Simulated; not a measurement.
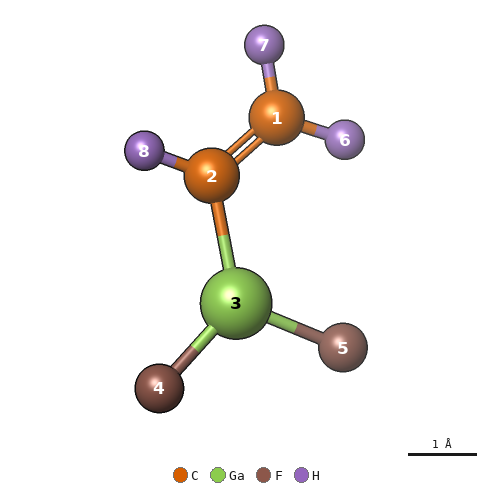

Orthographic view. Distant atoms are faded towards the background colour. The computed structure is the end point of a PBE0-D4/def2-TZVP optimisation.

Write a Z-matrix (Å, degrees) in the order of the atom numbers, with these reference atoms: 2 to 1; 3 to 2, 1; 4 to 3, 2, 1; 5 to 3, 4, 2; 6 to 1, 2, 3; 7 to 1, 6, 2; 8 to 2, 1, 6.

```
C  
C    1   1.330
Ga   2   1.920   1   120.4
F    3   1.744   2   126.3   1   179.8
F    3   1.747   4   111.9   2   180.0
H    1   1.086   2   122.3   3     0.0
H    1   1.087   6   116.1   2   180.0
H    2   1.086   1   119.9   6   180.0
```

A run of the PBE0-D4/def2-TZVP relaxation behind this (8 atoms in its input) took 14 s (wall time) on 4 threads of Intel Xeon 6975P-C. The host was shared, and the program was a development build.
